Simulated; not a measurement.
## Atomic calculation for Mc

A free Mc atom in the configuration [Rn] 5f14 6d10 7p3 7d2 (high spin). Computed at this level: scalar-relativistic Kohn-Sham, LDA (Slater exchange, Perdew-Wang correlation), spin-polarised, spherical densities, finite nucleus (the in-house radial solver).

Input file:
```
Z 115
configuration [Rn] 5f14 6d10 7p3 7d2 7s0 6f0
relativity scalar-relativistic
functional lda,pw
spin polarised
nucleus finite rms 6.1036 fm
c 137.035999084
```

Energies in input and log are in hartree, lengths in bohr (the nuclear radius in fm).

Launched within a batch (the task file carries these settings):
```bash
python <driver script> task.json out
```

Log:
```
1s      1   1.0000       -7596.57474471
2s      1   1.0000       -1568.20837685
2p      1   3.0000       -1154.80829191
3s      1   1.0000        -423.55236371
3p      1   3.0000        -313.71804769
3d      1   5.0000        -250.71519977
4s      1   1.0000        -123.06062735
4p      1   3.0000         -87.56655368
4d      1   5.0000         -63.64482057
4f      1   7.0000         -41.93017882
5s      1   1.0000         -33.24447002
5p      1   3.0000         -21.30691750
5d      1   5.0000         -12.49273540
5f      1   7.0000          -4.49865552
6s      1   1.0000          -6.88152758
6p      1   3.0000          -3.54254928
6d      1   5.0000          -1.16450548
7p      1   3.0000          -0.39578437
7d      1   2.0000          -0.05334148
7s      1   0.0000          -1.00644045
6f      1   0.0000           0.00027128
1s      2   1.0000       -7596.57331533
2s      2   1.0000       -1568.20750350
2p      2   3.0000       -1154.80720763
3s      2   1.0000        -423.55148634
3p      2   3.0000        -313.71715839
3d      2   5.0000        -250.71436107
4s      2   1.0000        -123.05948045
4p      2   3.0000         -87.56534861
4d      2   5.0000         -63.64356956
4f      2   7.0000         -41.92898749
5s      2   1.0000         -33.24239446
5p      2   3.0000         -21.30476486
5d      2   5.0000         -12.49012259
5f      2   7.0000          -4.49519898
6s      2   1.0000          -6.87611964
6p      2   3.0000          -3.53559865
6d      2   5.0000          -1.14446949
7p      2   0.0000          -0.31891361
7d      2   0.0000          -0.01118579
7s      2   0.0000          -0.95570607
6f      2   0.0000           0.00027128
Etot -50400.98307691172
Ekin 68358.42558353563
Encl -135774.21291504396
Eh 17709.396023105444
Exc -694.5917685088366
err 5.949745832257971e-09
it 14
```

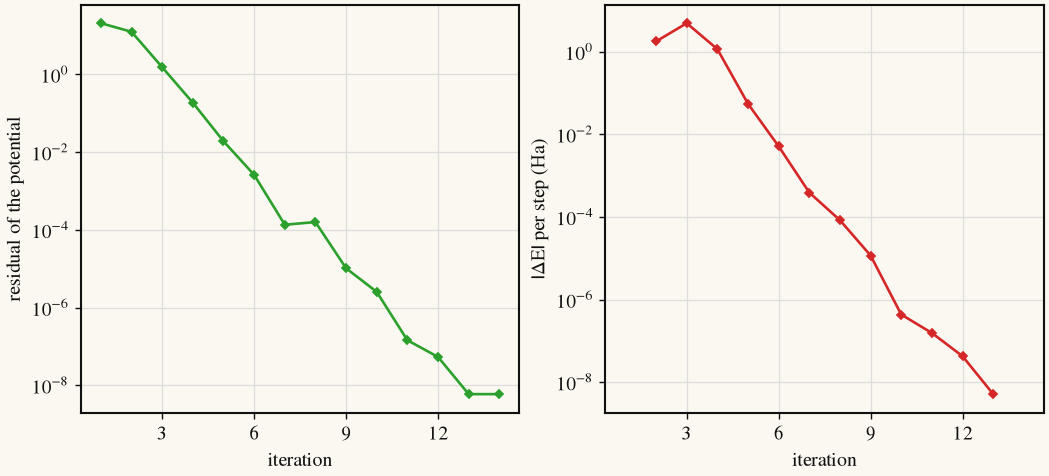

*Convergence: residual of the potential and change of the energy from step to step (the smallest changes aren't drawn) against the iteration.*

The residual falls almost steadily, with no more than small rises or pauses. It goes from 21 to 6.0×10⁻⁹ in 14 steps.

Orbitals:

```csv
orbital,occupation,energy (eV),⟨r⟩ (bohr),outer maximum (bohr)
1s up,1,−206713.3,0.009307,0.00488
1s down,1,−206713.3,0.009307,0.00488
2s up,1,−42673.1,0.03913,0.0325
2s down,1,−42673.1,0.03913,0.0325
2p up,3,−31423.9,0.04013,0.0307
2p down,3,−31423.9,0.04013,0.0307
3s up,1,−11525.4,0.1026,0.0946
3s down,1,−11525.4,0.1026,0.0946
3p up,3,−8536.7,0.1132,0.104
3p down,3,−8536.7,0.1132,0.104
3d up,5,−6822.3,0.1048,0.0866
3d down,5,−6822.3,0.1048,0.0866
4s up,1,−3348.7,0.2187,0.210
4s down,1,−3348.6,0.2187,0.210
4p up,3,−2382.8,0.2480,0.238
4p down,3,−2382.8,0.2480,0.238
4d up,5,−1731.9,0.2563,0.241
4d down,5,−1731.8,0.2563,0.241
4f up,7,−1141.0,0.2425,0.202
4f down,7,−1140.9,0.2425,0.202
5s up,1,−904.628,0.4290,0.417
5s down,1,−904.572,0.4290,0.417
5p up,3,−579.791,0.5004,0.482
5p down,3,−579.732,0.5003,0.482
5d up,5,−339.945,0.5624,0.529
5d down,5,−339.874,0.5623,0.529
6s up,1,−187.256,0.8609,0.817
6s down,1,−187.109,0.8609,0.816
5f up,7,−122.415,0.6557,0.577
5f down,7,−122.321,0.6556,0.577
6p up,3,−96.398,1.074,0.993
6p down,3,−96.209,1.073,0.993
6d up,5,−31.688,1.445,1.25
6d down,5,−31.143,1.428,1.24
7s up,0,−27.387,1.978,1.78
7s down,0,−26.006,1.948,1.76
7p up,3,−10.770,2.797,2.44
7p down,0,−8.678,2.798,2.40
7d up,2,−1.451,5.479,4.33
7d down,0,−0.304,8.067,5.88
```

Slater integrals of the outer shells (hartree):

| integral | value |
| --- | --- |
| F0(7d,7d) | 0.1654 |
| F2(7d,7d) | 0.0861 |
| F4(7d,7d) | 0.0564 |
| F0(7d,7p) | 0.2046 |
| F2(7d,7p) | 0.0792 |
| G1(7d,7p) | 0.0667 |
| G3(7d,7p) | 0.0424 |
| F0(7d,6d) | 0.2165 |
| F2(7d,6d) | 0.0367 |
| F4(7d,6d) | 0.0141 |
| G0(7d,6d) | 0.0061 |
| G2(7d,6d) | 0.0081 |
| G4(7d,6d) | 0.0068 |
| F0(7d,6p) | 0.2196 |

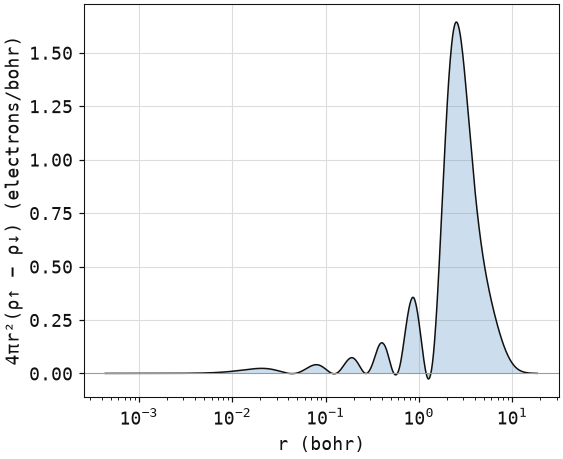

*The radial spin density.*

The curve integrates to 5 unpaired electrons, held by 7p (+3) and 7d (+2). Its largest value, 1.64 electrons/bohr, lies near r = 2.5 bohr. Regions of the opposite sign hold 0.0028 electrons in all, from the polarisation of filled shells.

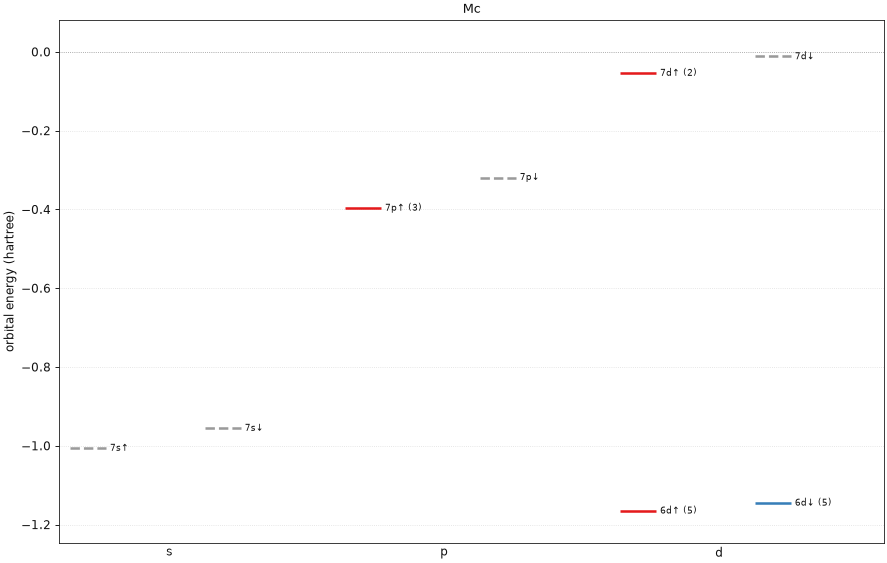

*The outer levels are drawn by angular momentum (occupations in brackets, up spins at the left of each column and down spins at the right, empty levels dashed).*

The highest occupied level is 7d up at −0.0533 hartree. From the top down the occupied levels run 7d up (−0.0533 hartree), 7p up (−0.396 hartree), 6d down (−1.14 hartree), 6d up (−1.16 hartree). The lowest empty level drawn is 7s up at −1.01 hartree, below the highest occupied one, so this filling isn't the aufbau one. The largest exchange splitting (down less up) among the shells drawn in both spins is that of 7p, 0.0769 hartree. The order isn't aufbau: the empty 7s up, 7s down and 7p down levels lie under the highest occupied one.

Key numbers:

| quantity | value |
| --- | --- |
| outcome | converged |
| total energy | −50400.9831 hartree |
| kinetic energy | 68358.4256 hartree |
| electron–nucleus energy | −135774.2129 hartree |
| Hartree energy | 17709.3960 hartree |
| exchange–correlation energy | −694.591769 hartree |
| radius at density 0.001 e/bohr³ | 5.61 bohr |
| SCF iterations | 14 |
| hardware | 1 CPU thread, shared host |

The run behind this took 0.49 s of wall time on one thread (processor not recorded).
